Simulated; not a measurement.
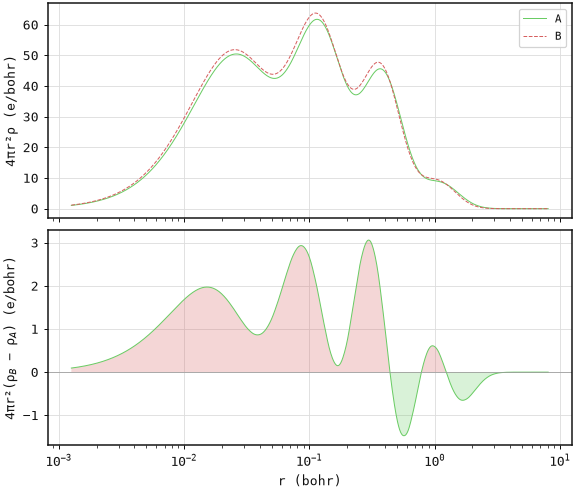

Two nuclei with the same 36 electrons, [Kr], were computed: Nb⁵⁺; Zr⁴⁺. The calculation used the in-house radial solver at this level: scalar-relativistic Kohn-Sham, LB94 model potential, spin-unpolarised, spherical densities, finite nucleus.

The plot shows both radial densities and the radial density of run B less that of run A; on the logarithmic r axis, areas aren't charges.

Assign A and B and describe the change of the density.

A is Zr⁴⁺; B is Nb⁵⁺. B holds 0.92 electrons more than A where the difference is positive (most at r = 0.30 bohr) and 0.92 electrons fewer where it is negative (most at r = 0.57 bohr), with no net change. The larger nuclear charge draws every shell in.

Run times: of two timed runs behind this, the shorter took 2 s of wall time and the longer 2.1 s, on one thread (processor not recorded).
